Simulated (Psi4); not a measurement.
# BNH3OF (SMILES NB(O)F) at BLYP/6-311+G(d,p)

What is the vertical ionisation energy of BNH3OF at BLYP/6-311+G**? 

The calculation is run with Psi4 1.11.

2 further runs of the same task are left out: 2 set aside as unsound or not needed.

## Step 1: The structure to begin with

BNH3OF has 7 atoms, charge 0, and is taken as a singlet. SMILES: `NB(O)F`. The shape is that of a PBE0-D4/def2-TZVP optimisation. This is one conformer, not always the lowest.

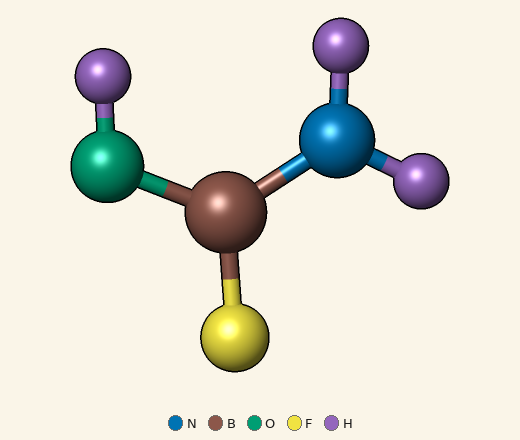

Viewed from a chosen angle; nitrogen blue, boron brown, oxygen teal, fluorine yellow, hydrogen purple.

## Step 2: Energy and gradient at BLYP/6-311+G(d,p)

The input, job.in:

```
memory 2.2 GB

molecule {
  0 1
  N     -1.00495635     1.42371966    -0.06066021
  B      0.07426624    -0.95563450    -0.54575290
  O      2.09060401    -1.97344099     0.69352949
  F     -0.93503649    -2.37765341    -2.37406293
  H     -2.49519437     2.04411675    -1.05767971
  H     -0.39703146     2.63484514     1.26328191
  H      2.78299966    -0.92445402     1.99498387
  units bohr
  symmetry c1
}

set globals {
  basis                6-311+G**
  puream               true
  e_convergence        1e-09
  d_convergence        1e-08
  scf_type             pk
  dft_radial_points    99
  dft_spherical_points 590
}

gradient("blyp")
```

Run with:

```bash
$ psi4 -i job.in -o job.out -n 1
```

job.out:

```text
Psi4 1.11 release

gradient() will perform analytic gradient computation.

   => Loading Basis Set <=

    Name: 6-311+G**
    Role: ORBITAL
    Keyword: BASIS

         ---------------------------------------------------------
                                   SCF
                              RKS Reference
                        1 Threads,   2098 MiB Core
         ---------------------------------------------------------

  ==> Geometry <==

    Molecular point group: c1
    Full point group: C1

    Geometry (in Bohr), charge = 0, multiplicity = 1:

       Center              X                  Y                   Z               Mass
    ------------   -----------------  -----------------  -----------------  -----------------
         N           -1.041604350564     2.431779407449     0.552554946307    14.003074004430
         B            0.037618239436     0.052425247449     0.067462256307    11.009305360000
         O            2.053956009436    -0.965381242551     1.306744646307    15.994914619570
         F           -0.971684490564    -1.369593662551    -1.760847773693    18.998403162730
         H           -2.531842370564     3.052176497449    -0.444464553693     1.007825032230
         H           -0.433679460564     3.642904887449     1.876497066307     1.007825032230
         H            2.746351659436     0.083605727449     2.608199026307     1.007825032230

  Running in c1 symmetry.

  Rotational constants: A =      0.33147  B =      0.31591  C =      0.16175 [cm^-1]
  Rotational constants: A =   9937.23130  B =   9470.64549  C =   4849.16494 [MHz]
  Nuclear repulsion =  114.658705495019618

  Charge       = 0
  Multiplicity = 1
  Electrons    = 32
  Nalpha       = 16
  Nbeta        = 16

  ==> Algorithm <==

  SCF Algorithm Type is PK.
  DIIS enabled.
  MOM disabled.
  Fractional occupation disabled.
  Guess Type is SAD.
  Energy threshold   = 1.00e-09
  Density threshold  = 1.00e-08
  Integral threshold = 1.00e-12

  ==> Primary Basis <==

  Basis Set: 6-311+G**
    Blend: 6-311+G**
    Number of shells: 52
    Number of basis functions: 106
    Number of Cartesian functions: 110
    Spherical Harmonics?: true
    Max angular momentum: 2

  ==> DFT Potential <==

   => LibXC <=

    Version 7.1.2

   => Composite Functional: BLYP <=

    BLYP GGA Exchange-Correlation Functional

    Deriv               =              1
    GGA                 =           TRUE
    Meta                =          FALSE

    Exchange Hybrid     =          FALSE
    MP2 Hybrid          =          FALSE

   => Exchange Functionals <=

    1.0000     XC_GGA_X_B88

   => Correlation Functionals <=

    1.0000     XC_GGA_C_LYP

   => LibXC Density Thresholds  <==

    XC_GGA_C_LYP:  1.00E-14
    XC_GGA_X_B88:  1.00E-15

   => Molecular Quadrature <=

    Radial Scheme          =       TREUTLER
    Pruning Scheme         =           NONE
    Nuclear Scheme         =       TREUTLER

    Blocking Scheme        =         OCTREE
    BS radius alpha        =              1
    Pruning alpha          =              1
    Radial Points          =             99
    Spherical Points       =            590
    Total Points           =         393425
    Total Blocks           =           2842
    Max Points             =            256
    Max Functions          =            106
    Weights Tolerance      =       1.00E-15

  ==> Integral Setup <==

  Using in-core PK algorithm.
   Calculation information:
      Number of atoms:                   7
      Number of AO shells:              52
      Number of primitives:             94
      Number of atomic orbitals:       110
      Number of basis functions:       106

      Integral cutoff                 1.00e-12
      Number of threads:                 1

  Performing in-core PK
  Using 32165912 doubles for integral storage.
  We computed 881760 shell quartets total.
  Whereas there are 950131 unique shell quartets.

  ==> DiskJK: Disk-Based J/K Matrices <==

    J tasked:                  Yes
    K tasked:                   No
    wK tasked:                  No
    Memory [MiB]:              963
    Schwarz Cutoff:          1E-12

  Cached 50.0% of DFT collocation blocks in 0.482 [GiB].

  Minimum eigenvalue in the overlap matrix is 7.3212720563E-04.
  Reciprocal condition number of the overlap matrix is 9.1274685746E-05.
    Using symmetric orthogonalization.

  ==> Pre-Iterations <==

  SCF Guess: Superposition of Atomic Densities via on-the-fly atomic UHF (no occupation information).

   -------------------------
    Irrep   Nso     Nmo
   -------------------------
     A        106     106
   -------------------------
    Total     106     106
   -------------------------

  ==> Iterations <==

                        Total Energy        Delta E     RMS |[F,P]|

   @RKS iter SAD:  -256.02317076212444   -2.56023e+02   0.00000e+00
   @RKS iter   1:  -256.04848305120464   -2.53123e-02   1.22675e-02 DIIS/ADIIS
   @RKS iter   2:  -253.18870184296890    2.85978e+00   2.25280e-02 DIIS/ADIIS
   @RKS iter   3:  -256.64788122362063   -3.45918e+00   2.32339e-03 DIIS/ADIIS
   @RKS iter   4:  -256.63852889958980    9.35232e-03   3.02178e-03 DIIS/ADIIS
   @RKS iter   5:  -256.67064223493401   -3.21133e-02   2.32194e-04 DIIS/ADIIS
   @RKS iter   6:  -256.67070289493665   -6.06600e-05   2.41344e-04 DIIS/ADIIS
   @RKS iter   7:  -256.67092463231506   -2.21737e-04   3.85724e-05 DIIS
   @RKS iter   8:  -256.67093104245089   -6.41014e-06   1.10414e-05 DIIS
   @RKS iter   9:  -256.67093164633349   -6.03883e-07   1.13286e-06 DIIS
   @RKS iter  10:  -256.67093165355550   -7.22201e-09   2.39581e-07 DIIS
   @RKS iter  11:  -256.67093165383511   -2.79613e-10   3.44680e-08 DIIS
   @RKS iter  12:  -256.67093165383977   -4.66116e-12   5.65712e-09 DIIS
  Energy and wave function converged.

  ==> Post-Iterations <==

   Electrons on quadrature grid:
      Ntotal   =   32.0000004791 ; deviation = 4.791e-07

    Orbital Energies [Eh]
    ---------------------

    Doubly Occupied:

       1A    -24.261281     2A    -18.782829     3A    -14.000514
       4A     -6.592504     5A     -1.086504     6A     -0.939594
       7A     -0.793292     8A     -0.520065     9A     -0.482587
      10A     -0.462091    11A     -0.421259    12A     -0.386473
      13A     -0.338511    14A     -0.321461    15A     -0.304273
      16A     -0.242504

    Virtual:

      17A     -0.039407    18A      0.002546    19A      0.025059
      20A      0.033528    21A      0.052460    22A      0.066519
      23A      0.073300    24A      0.100839    25A      0.125478
      26A      0.128438    27A      0.143591    28A      0.156478
      29A      0.181720    30A      0.196708    31A      0.216629
      32A      0.221874    33A      0.245970    34A      0.260531
      35A      0.301216    36A      0.321672    37A      0.352229
      38A      0.396598    39A      0.398256    40A      0.408393
      41A      0.441147    42A      0.492006    43A      0.505715
      44A      0.539262    45A      0.594023    46A      0.626715
      47A      0.713621    48A      0.752379    49A      0.859404
      50A      0.876734    51A      0.887722    52A      0.978031
      53A      0.985311    54A      1.023347    55A      1.087732
      56A      1.143536    57A      1.154712    58A      1.248220
      59A      1.281146    60A      1.298135    61A      1.335322
      62A      1.362289    63A      1.363250    64A      1.516854
      65A      1.565853    66A      1.585704    67A      1.654201
      68A      1.706414    69A      1.795964    70A      1.870990
      71A      1.963199    72A      2.015390    73A      2.076586
      74A      2.294118    75A      2.339442    76A      2.358441
      77A      2.362304    78A      2.446729    79A      2.515865
      80A      2.704112    81A      2.757003    82A      2.957399
      83A      2.958689    84A      3.003563    85A      3.057727
      86A      3.299019    87A      3.438904    88A      3.685018
      89A      3.689497    90A      3.751793    91A      3.779006
      92A      3.899736    93A      4.071004    94A      4.372933
      95A      4.604935    96A      4.666487    97A      4.816830
      98A      5.172756    99A      5.447145   100A      6.147518
     101A      6.215016   102A      6.373294   103A     14.454372
     104A     35.250539   105A     49.428401   106A     66.284171

    Final Occupation by Irrep:
              A
    DOCC [    16 ]
    NA   [    16 ]
    NB   [    16 ]

  @RKS Final Energy:  -256.67093165383977

   => Energetics <=

    Nuclear Repulsion Energy =            114.6587054950196176
    One-Electron Energy =                -580.3338100902162751
    Two-Electron Energy =                 240.2507980683535322
    DFT Exchange-Correlation Energy =     -31.2466251269966087
    Empirical Dispersion Energy =           0.0000000000000000
    VV10 Nonlocal Energy =                  0.0000000000000000
    Total Energy =                       -256.6709316538397729

Computation Completed

Properties will be evaluated at   0.000000,   0.000000,   0.000000 [a0]

Properties computed using the SCF density matrix

 Multipole Moments:

 ------------------------------------------------------------------------------------
     Multipole            Electronic (a.u.)      Nuclear  (a.u.)        Total (a.u.)
 ------------------------------------------------------------------------------------

 L = 1.  Multiply by 2.5417464519 to convert [e a0] to [Debye]
 Dipole X            :         -0.3763033            0.3641782           -0.0121251
 Dipole Y            :         -2.7810726            4.0138763            1.2328037
 Dipole Z            :         -2.0910181            2.8517547            0.7607366
 Magnitude           :                                                    1.4486794

 ------------------------------------------------------------------------------------

	total time  =         20 seconds =       0.33 minutes

         ------------------------------------------------------------
                                   SCF GRAD
         ------------------------------------------------------------

  ==> Geometry <==

    Molecular point group: c1
    Full point group: C1

    Geometry (in Bohr), charge = 0, multiplicity = 1:

       Center              X                  Y                   Z               Mass
    ------------   -----------------  -----------------  -----------------  -----------------
         N           -1.041604350564     2.431779407449     0.552554946307    14.003074004430
         B            0.037618239436     0.052425247449     0.067462256307    11.009305360000
         O            2.053956009436    -0.965381242551     1.306744646307    15.994914619570
         F           -0.971684490564    -1.369593662551    -1.760847773693    18.998403162730
         H           -2.531842370564     3.052176497449    -0.444464553693     1.007825032230
         H           -0.433679460564     3.642904887449     1.876497066307     1.007825032230
         H            2.746351659436     0.083605727449     2.608199026307     1.007825032230

  Nuclear repulsion =  114.658705495019618

  ==> Basis Set <==

  Basis Set: 6-311+G**
    Blend: 6-311+G**
    Number of shells: 52
    Number of basis functions: 106
    Number of Cartesian functions: 110
    Spherical Harmonics?: true
    Max angular momentum: 2

  ==> DirectJKGrad: Integral-Direct SCF Gradients <==

    Gradient:                    1
    J tasked:                  Yes
    K tasked:                   No
    wK tasked:                  No
    Integrals threads:           1
    Schwarz Cutoff:          1E-12

  ==> DFT Potential <==

   => LibXC <=

    Version 7.1.2

   => Composite Functional: BLYP <=

    BLYP GGA Exchange-Correlation Functional

    Deriv               =              1
    GGA                 =           TRUE
    Meta                =          FALSE

    Exchange Hybrid     =          FALSE
    MP2 Hybrid          =          FALSE

   => Exchange Functionals <=

    1.0000     XC_GGA_X_B88

   => Correlation Functionals <=

    1.0000     XC_GGA_C_LYP

   => LibXC Density Thresholds  <==

    XC_GGA_C_LYP:  1.00E-14
    XC_GGA_X_B88:  1.00E-15

   => Molecular Quadrature <=

    Radial Scheme          =       TREUTLER
    Pruning Scheme         =           NONE
    Nuclear Scheme         =       TREUTLER

    Blocking Scheme        =         OCTREE
    BS radius alpha        =              1
    Pruning alpha          =              1
    Radial Points          =             99
    Spherical Points       =            590
    Total Points           =         393425
    Total Blocks           =           2842
    Max Points             =            256
    Max Functions          =            106
    Weights Tolerance      =       1.00E-15

  -Total Gradient:
     Atom            X                  Y                   Z
    ------   -----------------  -----------------  -----------------
       1        0.000457320668    -0.001264370743    -0.000354704876
       2       -0.001462840577    -0.005556976074    -0.004889093973
       3       -0.006285166424     0.011455049984     0.001337915758
       4        0.007940989767     0.011370957338     0.014521852148
       5        0.007309991818    -0.003474740995     0.004627327239
       6       -0.002640035058    -0.006469617009    -0.006502610931
       7       -0.005312890789    -0.006089718421    -0.008752065543

	total time  =          6 seconds =       0.10 minutes

    Psi4 run time: 0:00:26.19
```

Wall time 28 s (1 thread of AMD EPYC 7R43 (Zen 3), shared host); peak memory 0.96 GiB.

[end of part 1 of 2]
